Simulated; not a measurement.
ZrNH₄BrClOF: nudged elastic band

System: ZrNH₄BrClOF.
Method: RKS LDA/def2-SVP.

It belongs to a series of runs on one base structure; here: band between the two ends.

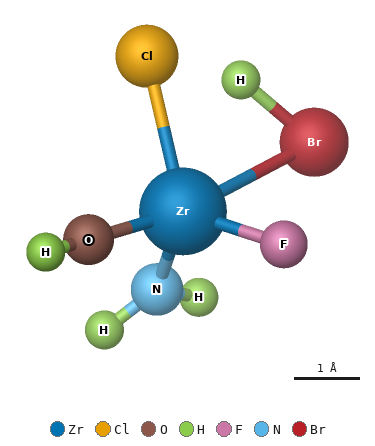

**Figure 1.** The input geometry (ball-and-stick view, seen at a tilt). Sticks mark near contacts.

**The input**
```yaml
crystal:
  periodic: [false, false, false]
  atoms:
    - { symbol: Zr, position_ang: [-0.186379, -0.1056, 0.056309] }
    - { symbol: Cl, position_ang: [0.183767, -0.235608, 2.512136] }
    - { symbol: O, position_ang: [1.593657, -0.391981, -0.50447] }
    - { symbol: H, position_ang: [2.519276, -0.398133, -0.794372] }
    - { symbol: F, position_ang: [-0.717635, 1.519115, -0.781649] }
    - { symbol: "N", position_ang: [-1.056032, -1.732651, -0.725646] }
    - { symbol: H, position_ang: [-2.073773, -1.882458, -0.713827] }
    - { symbol: H, position_ang: [-0.593991, -2.490962, -1.242461] }
    - { symbol: Br, position_ang: [-2.834499, 0.166925, 1.358525] }
    - { symbol: H, position_ang: [-1.604391, -0.060747, 2.275456] }
basis:
  gaussian: { orbitals: def2-SVP }
hamiltonian:
  xc: lda
neb:
  order_check: false
  images: 7
  f_tol: 0.05
  max_iterations: 60
  final_atoms:
    - { symbol: Zr, position_ang: [-0.52161209, 0.04257902, -0.1904133] }
    - { symbol: Cl, position_ang: [-0.07109833, -1.44757938, 2.17082498] }
    - { symbol: O, position_ang: [1.36696886, 0.28316842, -0.17328983] }
    - { symbol: H, position_ang: [2.31143743, 0.06552345, -0.13266701] }
    - { symbol: F, position_ang: [-1.14702551, 0.99457111, -1.69663998] }
    - { symbol: "N", position_ang: [-1.17672116, -1.77157486, -0.74642551] }
    - { symbol: H, position_ang: [-1.65844034, -1.96299284, -1.6359391] }
    - { symbol: H, position_ang: [-1.01744501, -2.65138172, -0.23887241] }
    - { symbol: Br, position_ang: [-1.90917914, 1.2171773, 1.70427214] }
    - { symbol: H, position_ang: [-0.94688473, -0.38159051, 2.37915102] }
  initial_path:
    images:
      - { positions_ang: [[-0.186379, -0.1056, 0.056309], [0.183767, -0.235608, 2.512136], [1.593657, -0.391981, -0.50447], [2.519276, -0.398133, -0.794372], [-0.717635, 1.519115, -0.781649], [-1.056032, -1.732651, -0.725646], [-2.073773, -1.882458, -0.713827], [-0.593991, -2.490962, -1.242461], [-2.834499, 0.166925, 1.358525], [-1.604391, -0.060747, 2.275456]] }
      - { positions_ang: [[-0.13590376, -0.08177208, 0.04551223], [0.13579556, -0.19111276, 2.60476053], [1.68836298, -0.30639888, -0.54355802], [2.45573369, -0.55049971, -0.79351262], [-0.75560773, 1.54927615, -0.74282691], [-1.05841507, -1.74289871, -0.73445952], [-1.96079846, -2.00856889, -0.56014158], [-0.70252805, -2.3698864, -1.38042348], [-2.83542972, 0.1372196, 1.25307756], [-1.60120943, -0.04745833, 2.2915728]] }
      - { positions_ang: [[-0.08542853, -0.05794416, 0.03471547], [0.08782411, -0.14661752, 2.69738506], [1.78306896, -0.22081675, -0.58264604], [2.39219139, -0.70286643, -0.79265324], [-0.79358046, 1.5794373, -0.70400481], [-1.06079815, -1.75314642, -0.74327304], [-1.84782392, -2.13467977, -0.40645616], [-0.81106509, -2.2488108, -1.51838596], [-2.83636045, 0.10751421, 1.14763012], [-1.59802787, -0.03416966, 2.3076896]] }
      - { positions_ang: [[-0.03495329, -0.03411623, 0.0239187], [0.03985267, -0.10212229, 2.79000959], [1.87777494, -0.13523463, -0.62173406], [2.32864908, -0.85523314, -0.79179386], [-0.83155318, 1.60959845, -0.66518272], [-1.06318122, -1.76339413, -0.75208656], [-1.73484938, -2.26079066, -0.25277074], [-0.91960214, -2.1277352, -1.65634844], [-2.83729117, 0.07780881, 1.04218268], [-1.5948463, -0.02088099, 2.3238064]] }
      - { positions_ang: [[0.01552194, -0.01028831, 0.01312193], [-0.00811877, -0.05762705, 2.88263412], [1.97248091, -0.04965251, -0.66082208], [2.26510678, -1.00759986, -0.79093448], [-0.86952591, 1.6397596, -0.62636062], [-1.0655643, -1.77364184, -0.76090007], [-1.62187484, -2.38690154, -0.09908533], [-1.02813919, -2.00665959, -1.79431092], [-2.83822189, 0.04810342, 0.93673525], [-1.59166473, -0.00759231, 2.3399232]] }
      - { positions_ang: [[-0.11876157, 0.00292852, -0.03776188], [-0.02386366, -0.40511513, 2.70468183], [1.8211029, 0.03355272, -0.53893901], [2.27668944, -0.73931903, -0.62636761], [-0.93890081, 1.47846248, -0.89393046], [-1.09335351, -1.77312509, -0.75728143], [-1.63101621, -2.28092437, -0.48329877], [-1.02546564, -2.16784013, -1.40545129], [-2.6059612, 0.34037189, 1.12861947], [-1.43046973, -0.10109186, 2.34973016]] }
      - { positions_ang: [[-0.25304508, 0.01614536, -0.08864569], [-0.03960855, -0.75260321, 2.52672955], [1.66972489, 0.11675796, -0.41705595], [2.2882721, -0.4710382, -0.46180075], [-1.00827571, 1.31716535, -1.1615003], [-1.12114273, -1.77260835, -0.75366279], [-1.64015759, -2.17494719, -0.86751221], [-1.0227921, -2.32902066, -1.01659167], [-2.37370051, 0.63264036, 1.32050369], [-1.26927473, -0.19459141, 2.35953711]] }
      - { positions_ang: [[-0.38732858, 0.02936219, -0.13952949], [-0.05535344, -1.1000913, 2.34877726], [1.51834688, 0.19996319, -0.29517289], [2.29985477, -0.20275738, -0.29723388], [-1.07765061, 1.15586823, -1.42907014], [-1.14893194, -1.7720916, -0.75004415], [-1.64929896, -2.06897001, -1.25172566], [-1.02011855, -2.49020119, -0.62773204], [-2.14143982, 0.92490883, 1.51238792], [-1.10807973, -0.28809096, 2.36934407]] }
      - { positions_ang: [[-0.52161209, 0.04257902, -0.1904133], [-0.07109833, -1.44757938, 2.17082498], [1.36696886, 0.28316842, -0.17328983], [2.31143743, 0.06552345, -0.13266701], [-1.14702551, 0.99457111, -1.69663998], [-1.17672116, -1.77157486, -0.74642551], [-1.65844034, -1.96299284, -1.6359391], [-1.01744501, -2.65138172, -0.23887241], [-1.90917914, 1.2171773, 1.70427214], [-0.94688473, -0.38159051, 2.37915102]] }
```

Run on 4 threads of Arm Neoverse V2, 24 GiB of memory available, shared host.

Run as:
```bash
dft run input.yaml --threads 4 --pin off --max-ram 5120MiB --backend cpu --events-out ev --progress --plain --runs-dir out
```

**What the program printed**
```
Engine: dft, aarch64-unknown-linux-gnu
Functional definition: SPW92
  exchange = slater_x
  correlation = pw_c
1513 factors; their error is unknown
mean field evaluation 1: about -89957.8090 eV, gradient 9.4e1 eV
mean field evaluation 2: about -89791.8867 eV, gradient 2.7e2 eV
mean field evaluation 4: about -89972.4626 eV, gradient 3.1e1 eV
mean field evaluation 8: about -89974.3719 eV, gradient 5.8e-1 eV
mean field evaluation 16: about -89974.2781 eV, gradient 1.0e-3 eV
mean field -89974.27806139 eV, -3306.4937320001 hartree, gradient 1.9e-5 eV, S^2 0.000000; 0 other end points of the search recorded, 0 dependent functions left out
the calculation of the forces begins
reference -89974.27814250 eV, -3306.4937349809 hartree; 46, 46 occupied and 97, 97 virtual orbitals, 1513 factors
1513 factors; their error is unknown
mean field evaluation 32: about -89974.2825 eV, gradient 1.6e-1 eV
mean field -89974.28256763 eV, -3306.4938976013 hartree, gradient 5.7e-5 eV, S^2 0.000000; 0 other end points of the search recorded, 0 dependent functions left out
[... from here on the field's lines of each further geometry are left out, up to the last ...]
NEB iter   1: max|band force component| = 9.506e1 eV/Å  barrier→ = 20.6602 eV  barrier← = 20.6647 eV  Δτ_max = 0.2000 Å  (287 SCF iters)
NEB iter   2: max|band force component| = 1.193e1 eV/Å  barrier→ = 3.7483 eV  barrier← = 3.7528 eV  Δτ_max = 0.2000 Å  (255 SCF iters)
NEB iter   3: max|band force component| = 7.700e0 eV/Å  barrier→ = 2.2524 eV  barrier← = 2.2569 eV  Δτ_max = 0.2000 Å  (248 SCF iters)
NEB iter   4: max|band force component| = 3.231e0 eV/Å  barrier→ = 0.7554 eV  barrier← = 0.7599 eV  Δτ_max = 0.2000 Å  (233 SCF iters)
NEB iter   5: max|band force component| = 1.092e0 eV/Å  barrier→ = 0.2355 eV  barrier← = 0.2400 eV  Δτ_max = 0.2000 Å  (235 SCF iters)
NEB iter   6: max|band force component| = 3.070e0 eV/Å  barrier→ = 0.3097 eV  barrier← = 0.3142 eV  Δτ_max = 0.1009 Å  (233 SCF iters)
NEB iter   7: max|band force component| = 2.003e0 eV/Å  barrier→ = 0.1249 eV  barrier← = 0.1294 eV  Δτ_max = 0.1004 Å  (216 SCF iters)
NEB iter   8: max|band force component| = 8.940e-1 eV/Å  barrier→ = 0.0834 eV  barrier← = 0.0879 eV  Δτ_max = 0.2000 Å  (208 SCF iters)
NEB iter   9: max|band force component| = 5.537e-1 eV/Å  barrier→ = 0.0803 eV  barrier← = 0.0849 eV  Δτ_max = 0.1532 Å  (228 SCF iters)
NEB iter  10: max|band force component| = 5.892e-1 eV/Å  barrier→ = 0.0618 eV  barrier← = 0.0663 eV  Δτ_max = 0.0780 Å  (213 SCF iters)
NEB iter  11: max|band force component| = 4.291e-1 eV/Å  barrier→ = 0.0432 eV  barrier← = 0.0477 eV  CI = image 6  Δτ_max = 0.0768 Å  (210 SCF iters)
NEB iter  12: max|band force component| = 2.725e-1 eV/Å  barrier→ = 0.0389 eV  barrier← = 0.0434 eV  CI = image 6  Δτ_max = 0.0773 Å  (208 SCF iters)
NEB iter  13: max|band force component| = 1.247e-1 eV/Å  barrier→ = 0.0345 eV  barrier← = 0.0390 eV  CI = image 6  Δτ_max = 0.0788 Å  (211 SCF iters)
NEB iter  14: max|band force component| = 1.605e-1 eV/Å  barrier→ = 0.0292 eV  barrier← = 0.0337 eV  CI = image 6  Δτ_max = 0.0397 Å  (210 SCF iters)
NEB iter  15: max|band force component| = 1.211e-1 eV/Å  barrier→ = 0.0266 eV  barrier← = 0.0311 eV  CI = image 6  Δτ_max = 0.0396 Å  (206 SCF iters)
NEB iter  16: max|band force component| = 4.336e-2 eV/Å  barrier→ = 0.0239 eV  barrier← = 0.0284 eV  CI = image 6  Δτ_max = 0.0680 Å  (206 SCF iters)
NEB iter  17: max|band force component| = 2.033e-1 eV/Å  barrier→ = 0.0226 eV  barrier← = 0.0271 eV  CI = image 6  Δτ_max = 0.0629 Å  (30 SCF iters)
NEB iter  18: max|band force component| = 8.339e-2 eV/Å  barrier→ = 0.0219 eV  barrier← = 0.0264 eV  CI = image 6  Δτ_max = 0.0296 Å  (210 SCF iters)
NEB iter  19: max|band force component| = 5.896e-2 eV/Å  barrier→ = 0.0216 eV  barrier← = 0.0261 eV  CI = image 6  Δτ_max = 0.0785 Å  (206 SCF iters)
NEB iter  20: max|band force component| = 3.717e-1 eV/Å  barrier→ = 0.0264 eV  barrier← = 0.0309 eV  CI = image 3  Δτ_max = 0.0395 Å  (213 SCF iters)
NEB iter  21: max|band force component| = 2.217e-1 eV/Å  barrier→ = 0.0214 eV  barrier← = 0.0259 eV  CI = image 6  Δτ_max = 0.0793 Å  (211 SCF iters)
NEB iter  22: max|band force component| = 7.602e-2 eV/Å  barrier→ = 0.0211 eV  barrier← = 0.0256 eV  CI = image 6  Δτ_max = 0.0487 Å  (214 SCF iters)
the calculation of the forces begins
reference -89974.26797862 eV, -3306.4933614651 hartree; 46, 46 occupied and 97, 97 virtual orbitals, 1513 factors
1513 factors; their error is unknown
mean field evaluation 1408: about -89974.2570 eV, gradient 6.1e-4 eV
mean field -89974.25696993 eV, -3306.4929569030 hartree, gradient 8.8e-6 eV, S^2 0.000000; 1 other end points of the search recorded, 0 dependent functions left out
the calculation of the forces begins
reference -89974.25705278 eV, -3306.4929599477 hartree; 46, 46 occupied and 97, 97 virtual orbitals, 1513 factors
NEB iter  23: max|band force component| = 4.064e-2 eV/Å  barrier→ = 0.0211 eV  barrier← = 0.0256 eV  CI = image 6  Δτ_max = 0.0000 Å  (413 SCF iters)
```

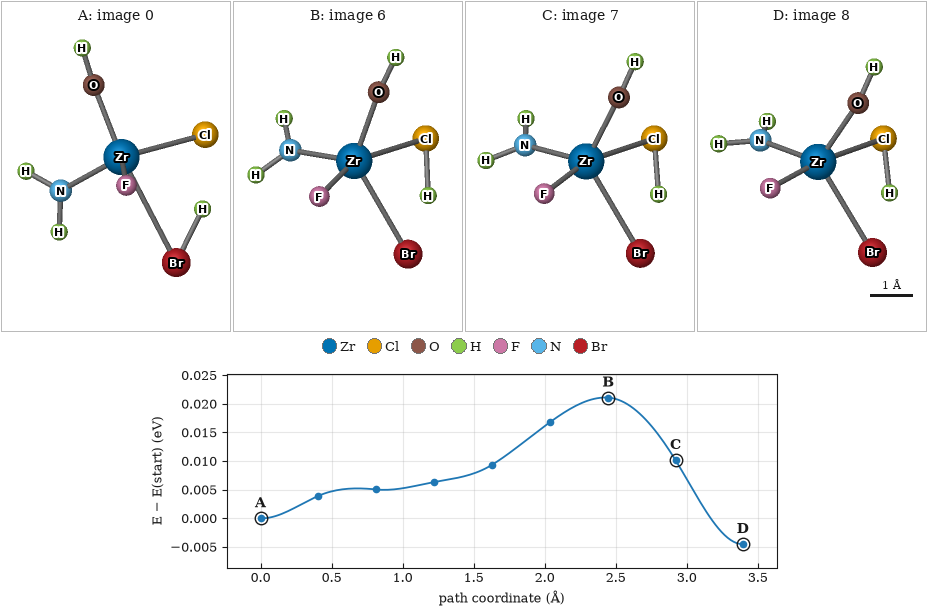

**Figure 2.** Images of the last band (counted from 0; ball-and-stick, seen at a tilt) above the energy along the path; the line is a cubic interpolation that uses the forces. The highest image is number 6, 0.021 eV above the start and 0.026 eV above the end (the climbing image); the end lies 0.005 eV below the start. The path is 3.39 Å long. The band converged in 23 iterations.

```
Total energy: -89974.25705278 eV, -3306.4929599477 hartree
Atom 0 at    -0.466455    -0.041283    -0.128088 Å, force     0.005498    -0.000856    -0.000499 eV/Å
Atom 1 at     0.047498    -1.149895     2.332065 Å, force     0.000394    -0.003022     0.000445 eV/Å
Atom 2 at     1.425262     0.027603    -0.263892 Å, force    -0.002471     0.002300    -0.001629 eV/Å
Atom 3 at     2.390741     0.032738    -0.181404 Å, force     0.000287    -0.000639     0.000799 eV/Å
Atom 4 at    -1.118294     1.117719    -1.477628 Å, force    -0.001097     0.000431    -0.001548 eV/Å
Atom 5 at    -1.143778    -1.802343    -0.788152 Å, force    -0.001554     0.000491    -0.003458 eV/Å
Atom 6 at    -1.969096    -1.888749    -1.398032 Å, force     0.000660    -0.000767     0.000832 eV/Å
Atom 7 at    -0.704076    -2.725168    -0.677606 Å, force     0.000172    -0.000480     0.001474 eV/Å
Atom 8 at    -2.172427     1.059423     1.615135 Å, force     0.000231     0.000213     0.001047 eV/Å
Atom 9 at    -1.059374    -0.242144     2.407601 Å, force    -0.002120     0.002330     0.002537 eV/Å
Dipole moment:     0.430538    -0.498378    -0.053978 e Å
this run last wrote the band of iteration 23 to [file]; this run last wrote the band within `neb.f_tol` of iteration 16 to [file]
```

**The last band as extended XYZ (Å, eV, eV/Å)**
```
10
Properties=species:S:1:pos:R:3:forces:R:3 image=0 energy=-89974.27806
Zr   -0.1864   -0.1056    0.0563   -0.0010   0.0029  -0.0047
Cl    0.1838   -0.2356    2.5121    0.0008  -0.0035   0.0009
O     1.5937   -0.3920   -0.5045    0.0059   0.0061   0.0009
H     2.5193   -0.3981   -0.7944    0.0025  -0.0061  -0.0018
F    -0.7176    1.5191   -0.7816   -0.0003   0.0025   0.0009
N    -1.0560   -1.7327   -0.7256   -0.0099   0.0085   0.0081
H    -2.0738   -1.8825   -0.7138   -0.0068  -0.0068  -0.0032
H    -0.5940   -2.4910   -1.2425    0.0119  -0.0067  -0.0046
Br   -2.8345    0.1669    1.3585    0.0002  -0.0010   0.0041
H    -1.6044   -0.0607    2.2755   -0.0033   0.0041  -0.0006
10
Properties=species:S:1:pos:R:3:forces:R:3 image=1 energy=-89974.27413
Zr   -0.2733   -0.0920    0.0189    0.0011  -0.0006   0.0014
Cl    0.2167   -0.3391    2.4911   -0.0011   0.0031   0.0007
O     1.5394   -0.3419   -0.4528    0.0018  -0.0019  -0.0027
H     2.4957   -0.3622   -0.6143    0.0013  -0.0013  -0.0039
F    -0.8036    1.4830   -0.9096    0.0020   0.0022   0.0038
N    -1.0806   -1.7411   -0.7745    0.0018  -0.0011   0.0003
H    -2.0953   -1.8881   -0.8637    0.0003   0.0011   0.0040
H    -0.5738   -2.5188   -1.2156   -0.0008   0.0019  -0.0005
Br   -2.7479    0.2654    1.4387   -0.0040  -0.0032  -0.0023
H    -1.4473   -0.0773    2.3218   -0.0024  -0.0002  -0.0007
10
Properties=species:S:1:pos:R:3:forces:R:3 image=2 energy=-89974.27302
Zr   -0.3541   -0.0828   -0.0153   -0.0026  -0.0039  -0.0024
Cl    0.2398   -0.4677    2.4784   -0.0005  -0.0019   0.0013
O     1.4878   -0.2891   -0.4014    0.0011   0.0040   0.0037
H     2.4574   -0.2937   -0.4355    0.0005  -0.0010  -0.0025
F    -0.8796    1.4360   -1.0339    0.0000   0.0004  -0.0012
N    -1.1006   -1.7488   -0.8233    0.0005   0.0017   0.0008
H    -2.1052   -1.8878   -0.9999    0.0000  -0.0006   0.0002
H    -0.5660   -2.5381   -1.2070    0.0000  -0.0001   0.0005
Br   -2.6565    0.3769    1.4999   -0.0036   0.0032  -0.0018
H    -1.2930   -0.1168    2.3780    0.0046  -0.0018   0.0015
10
Properties=species:S:1:pos:R:3:forces:R:3 image=3 energy=-89974.27172
Zr   -0.4007   -0.0778   -0.0544    0.0022  -0.0010  -0.0079
Cl    0.2472   -0.6295    2.4361   -0.0097   0.0068   0.0052
O     1.4610   -0.2226   -0.3907   -0.0144  -0.0001   0.0407
H     2.4258   -0.2019   -0.2891    0.0037  -0.0018  -0.0280
F    -0.9626    1.3666   -1.1575   -0.0002   0.0013   0.0073
N    -1.1167   -1.7677   -0.8346    0.0113   0.0098   0.0101
H    -2.1030   -1.8966   -1.0998   -0.0040  -0.0064  -0.0043
H    -0.5669   -2.5857   -1.1263   -0.0053  -0.0046  -0.0077
Br   -2.5525    0.5472    1.5511   -0.0158   0.0074  -0.0185
H    -1.2016   -0.1439    2.4052    0.0321  -0.0114   0.0030
10
Properties=species:S:1:pos:R:3:forces:R:3 image=4 energy=-89974.26867
Zr   -0.4304   -0.0768   -0.0789   -0.0067  -0.0034   0.0065
Cl    0.1955   -0.7994    2.4211    0.0035   0.0059   0.0016
O     1.4449   -0.1545   -0.3571    0.0028  -0.0073   0.0063
H     2.4087   -0.0855   -0.2737    0.0029  -0.0023  -0.0063
F    -1.0218    1.2657   -1.2873    0.0018   0.0040   0.0059
N    -1.1242   -1.7971   -0.8107   -0.0060   0.0134   0.0032
H    -2.0851   -1.9093   -1.1638    0.0032  -0.0070   0.0046
H    -0.5850   -2.6515   -0.9994    0.0043  -0.0039  -0.0097
Br   -2.4334    0.7562    1.5639   -0.0084  -0.0014  -0.0028
H    -1.1391   -0.1600    2.4259    0.0028   0.0017  -0.0093
10
Properties=species:S:1:pos:R:3:forces:R:3 image=5 energy=-89974.26121
Zr   -0.4520   -0.0652   -0.0969    0.0144  -0.0036  -0.0037
Cl    0.1395   -1.0124    2.3692   -0.0042   0.0127   0.0047
O     1.4323   -0.0671   -0.3281   -0.0102   0.0013   0.0135
H     2.3930    0.0168   -0.2271   -0.0034  -0.0088  -0.0104
F    -1.0927    1.2055   -1.3530    0.0009   0.0066   0.0029
N    -1.1371   -1.7965   -0.8147    0.0053  -0.0011   0.0042
H    -2.0525   -1.8951   -1.2758   -0.0070  -0.0002   0.0040
H    -0.6224   -2.6840   -0.8827    0.0039   0.0010  -0.0112
Br   -2.2929    0.9075    1.6228   -0.0080  -0.0023  -0.0067
H    -1.0852   -0.2218    2.4261    0.0083  -0.0055   0.0027
10
Properties=species:S:1:pos:R:3:forces:R:3 image=6 energy=-89974.25697
Zr   -0.4665   -0.0413   -0.1281    0.0055  -0.0009  -0.0005
Cl    0.0475   -1.1499    2.3321    0.0004  -0.0030   0.0004
O     1.4253    0.0276   -0.2639   -0.0025   0.0023  -0.0016
H     2.3907    0.0327   -0.1814    0.0003  -0.0006   0.0008
F    -1.1183    1.1177   -1.4776   -0.0011   0.0004  -0.0015
N    -1.1438   -1.8023   -0.7882   -0.0016   0.0005  -0.0035
H    -1.9691   -1.8887   -1.3980    0.0007  -0.0008   0.0008
H    -0.7041   -2.7252   -0.6776    0.0002  -0.0005   0.0015
Br   -2.1724    1.0594    1.6151    0.0002   0.0002   0.0010
H    -1.0594   -0.2421    2.4076   -0.0021   0.0023   0.0025
10
Properties=species:S:1:pos:R:3:forces:R:3 image=7 energy=-89974.26790
Zr   -0.4845   -0.0024   -0.1622   -0.0027   0.0029  -0.0032
Cl   -0.0321   -1.2968    2.2627   -0.0039  -0.0143  -0.0075
O     1.4093    0.1526   -0.2053   -0.0014   0.0179   0.0028
H     2.3677    0.0246   -0.1379   -0.0028  -0.0013   0.0016
F    -1.1277    1.0426   -1.6012   -0.0028  -0.0071  -0.0072
N    -1.1601   -1.7907   -0.7617   -0.0066   0.0050  -0.0018
H    -1.8283   -1.9033   -1.5371    0.0137  -0.0030  -0.0100
H    -0.8534   -2.7165   -0.4368   -0.0086  -0.0004   0.0205
Br   -2.0420    1.1684    1.6358    0.0115   0.0054   0.0034
H    -1.0188   -0.2906    2.3837    0.0037  -0.0052   0.0014
10
Properties=species:S:1:pos:R:3:forces:R:3 image=8 energy=-89974.28257
Zr   -0.5216    0.0426   -0.1904   -0.0035  -0.0191   0.0215
Cl   -0.0711   -1.4476    2.1708    0.0026  -0.0048  -0.0023
O     1.3670    0.2832   -0.1733    0.0122  -0.0013  -0.0026
H     2.3114    0.0655   -0.1327   -0.0029   0.0010  -0.0004
F    -1.1470    0.9946   -1.6966   -0.0062   0.0162  -0.0282
N    -1.1767   -1.7716   -0.7464    0.0046  -0.0044  -0.0011
H    -1.6584   -1.9630   -1.6359   -0.0014   0.0001  -0.0015
H    -1.0174   -2.6514   -0.2389    0.0019   0.0014  -0.0005
Br   -1.9092    1.2172    1.7043   -0.0010   0.0019   0.0106
H    -0.9469   -0.3816    2.3792   -0.0063   0.0089   0.0044
```

**Results in brief**

```tsv
quantity	value
outcome	converged
barrier, forward	0.021 eV
barrier, backward	0.026 eV
wall time	2.9 min (CPU time 11 min)
peak memory	0.24 GiB
```

**Remarks**

The order of the saddle point was not checked.
